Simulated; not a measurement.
**Run report: RbCrP6, single-point calculation**

- system: RbCrP6 (8 atoms in the cell)
- method: DFT, PBE, plane waves, PAW

The structure was made by swapping elements on the sites of another compound; it need not be a known phase.

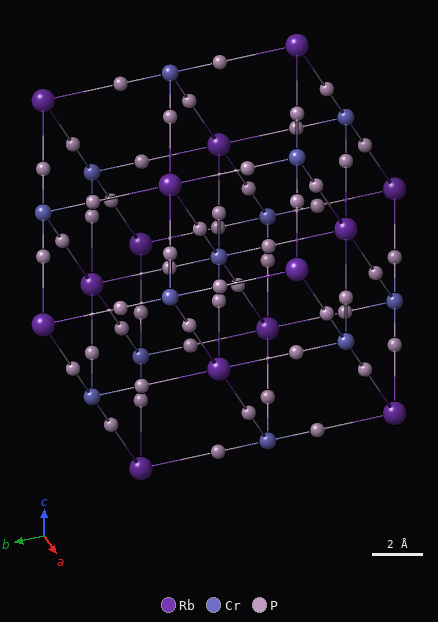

*The structure as given in the input (ball-and-stick view of the cell 4 times as large as that of the calculation, set on its symmetry axes, seen at an oblique angle). An atom can appear more than once, as a periodic image.*

Input file:
```yaml
crystal:
  lattice:
    - [0.0, 5.5239390632, 5.5239390632]
    - [5.5239390632, 0.0, 5.5239390632]
    - [5.5239390632, 5.5239390632, 0.0]
  atoms:
    - { symbol: Rb, position: [0.0, 0.0, 0.0] }
    - { symbol: Cr, position: [0.5, 0.5, 0.5] }
    - { symbol: P, position: [0.3044440525, 0.3044440525, 0.6955559475] }
    - { symbol: P, position: [0.6955559475, 0.6955559475, 0.3044440525] }
    - { symbol: P, position: [0.6955559475, 0.3044440525, 0.3044440525] }
    - { symbol: P, position: [0.3044440525, 0.6955559475, 0.6955559475] }
    - { symbol: P, position: [0.3044440525, 0.6955559475, 0.3044440525] }
    - { symbol: P, position: [0.6955559475, 0.3044440525, 0.6955559475] }
basis:
  ecutwfc: "40 Ry/bohr"
kpoints:
  mp_grid: { grid: [6, 6, 6] }
hamiltonian:
  xc: pbe
scf:
  occupations: { method: gaussian, width: 0.1 }
  max_iter: 80
output:
  forces: true
  eigenvalues: true
  stress: true
```

Machine: 1 thread of Oxide Virtual Turin-like (Zen 5), 32 GiB of memory available, shared host.

Command:
```bash
dft run input.yaml --threads 1 --pin off --max-ram 2560MiB --backend cpu --events-out ev --progress --plain --runs-dir out
```

Log:
```
Error: YAML parse error: error: line 16 column 12: unknown unit factor `Ry/bohr`
  --> <input>:16:12
   |
14 |     - { symbol: P, position: [0.6955559475, 0.3044440525, 0.6955559475] }
15 | basis:
16 |   ecutwfc: "40 Ry/bohr"
   |            ^ unknown unit factor `Ry/bohr`
17 | kpoints:
18 |   mp_grid: { grid: [6, 6, 6] }
   |
```

Outcome:

```tsv
quantity	value
outcome	refused by the program
space group (tolerance 0.01 Å)	Fm-3m (225)
```

Diagnosis:

The input was spoiled on purpose: a cutoff in the wrong unit (`basis.ecutwfc`). The program refused the input: “YAML parse error: error: line 16 column 12: unknown unit factor `Ry/bohr` --> <input>:16:12 | 14 | - { symbol: P, position: [0.6955559475, 0.3044440525, 0.6955559475] } 15 | basis: 16 | ecutwfc: "40 Ry/bohr" | ^ unknown unit factor `Ry/bohr` 17 | kpoints: 18 | mp_grid: { grid: [6, 6, 6] } |”

Timing: the run behind this (8 atoms in its input) lasted 0.06 s of wall time on one thread of virtual AMD Turin (Zen 5). The machine was shared, and the program was a development build.
